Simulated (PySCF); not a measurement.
## Electronic structure of C$_{5}$H$_{12}$SSi$_{2}$ in real space

Input

```
{"job": {"kind": "nmr", "xc": "PBE0", "basis": "pcSseg-1"}, "charge": 0, "multiplicity": 1}
C      0.533124    -1.119373     3.428374
C      1.116903    -0.355069     2.706661
Si     1.998252     0.802904     1.567547
S      2.018070     0.004325    -0.434781
Si     0.081770    -0.917562    -0.714125
C     -0.069487    -1.214494    -2.579096
C     -1.299403     0.215343    -0.048992
C     -1.361825     1.573267    -0.741793
H      0.028167    -1.784231     4.069370
H      1.281504     2.076699     1.568044
H      3.407168     0.909630     1.913427
H      0.098720    -2.171875     0.043476
H      0.702703    -1.895299    -2.923390
H     -1.033715    -1.647835    -2.826479
H      0.039750    -0.289957    -3.139018
H     -1.154877     0.364994     1.022903
H     -2.260097    -0.288221    -0.163322
H     -0.405553     2.087641    -0.667972
H     -2.124191     2.204681    -0.287761
H     -1.602131     1.455109    -1.796109
```

Run with:

```sh
OMP_NUM_THREADS=1 python probes_run.py task.json out
```

Geometry: GFN2-xTB.

These are results of PBE0/pcSseg-1, SCF density, gas phase, non-relativistic in PySCF, not measurements.

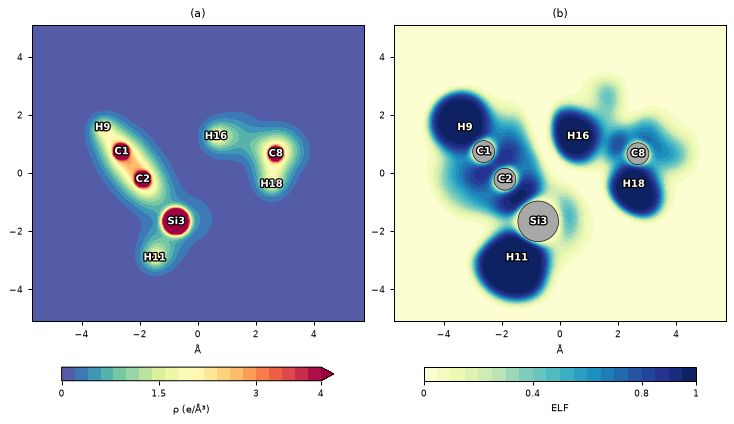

Figure 1. (a) electron density; (b) electron localisation function on the plane of atoms C2, Si3 and H11. Grey discs cover the atomic cores in the ELF map.

**Describe what can be read from this map.**

Atoms in the plane: C, Si and H. C–C (1.20 Å): the density is about 2.8 e/Å³ at the midpoint; the ELF peaks at about 0.85 between the atoms: a multiple bond. C–Si (1.85 Å): the density is about 0.93 e/Å³ at the midpoint; the ELF peaks at about 0.95 between the atoms: a shared electron pair. C–H (1.05 Å): the density is about 2.1 e/Å³ at the midpoint; the ELF climbs to about 1 towards the hydrogen, as it does in any bond to H: an ordinary covalent bond to hydrogen. Si–H (1.45 Å): the density is about 0.84 e/Å³ at the midpoint; the ELF climbs to about 1 towards the hydrogen.

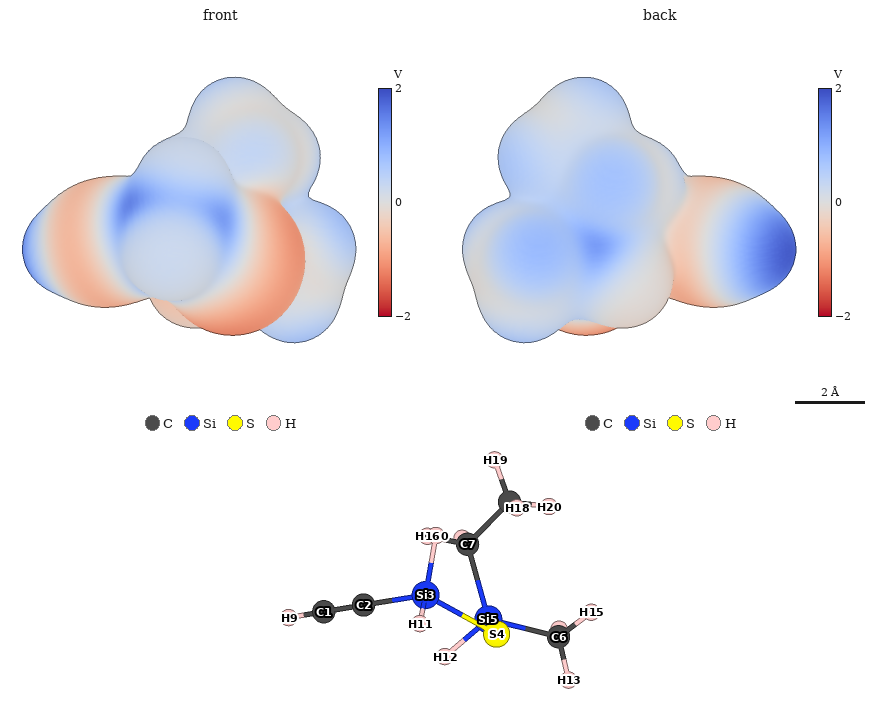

Figure 2. The electrostatic potential painted on the density surface at 0.002 e/bohr³, seen from the front and from behind; the colour scale runs from red (negative) to blue (positive). The bare structure is drawn below in the same view.

**Which sites attract a positive test charge, and which a negative one?**

A positive charge is drawn to the negative regions and a negative charge to the positive ones. The most negative region (about −1.1 V) lies over S4, the most positive (about +1.7 V) over H9.

The PBE0/pcSseg-1 NMR shielding run behind this (20 atoms in its input) took 93 s of wall time on one thread of Arm Neoverse N1, with a peak memory of 0.94 GiB. The host was shared with other jobs.
